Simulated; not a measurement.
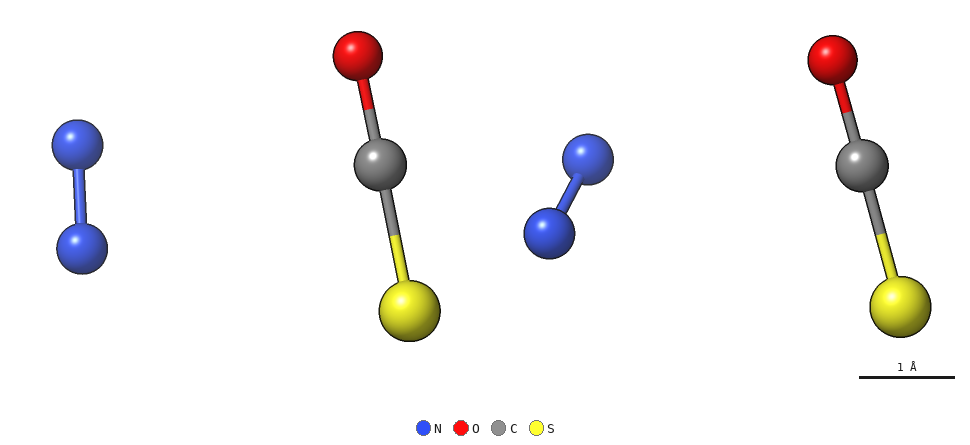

Two geometries of CN2SO (coarse preliminary run), drawn at one scale. One is the start of a relaxation, the other its converged end. The picture is a ball-and-stick view, seen at a tilt.

All numbers below come from an electronic-structure code, RKS PBE-D4/def2-SVP. Set-up: force threshold 0.03 eV/Å; at most 250 steps.

Which geometry has the lower energy?

Answer. The left one is the relaxed one. The largest move after the best rigid fit is that of an N atom, 0.37 Å. Largest moves by element: N 0.37 Å, O 0.15 Å, S 0.14 Å, C 0.04 Å. Some distances before and after: C–S 1.539 → 1.574 Å, C–O 1.155 → 1.173 Å, N–N 1.099 → 1.112 Å. After 17 accepted moves (22 points after the start) the energy has fallen by 7.09 kJ/mol. Largest force component: 1.9 eV/Å at the start, 0.02 eV/Å at the end. The line search rejected the trial steps at points 6, 9, 11, 13, 17 of the run, counted from 0. The forces were under the threshold at step 8 (counted from 0), but the run went on from there.

Limits of the set-up: the start holds two separate molecules, 3.2 Å apart at their closest, whose relative position is a soft coordinate.

Run time: the run behind this (5 atoms in its input) took 13 s of wall time on 4 threads of Arm Neoverse V1. Command: `dft run in.yaml --threads 4 --pin off --events-out ev --progress --plain --max-ram 9574MiB`. The host was shared, so the time is rough. The program was a development build.
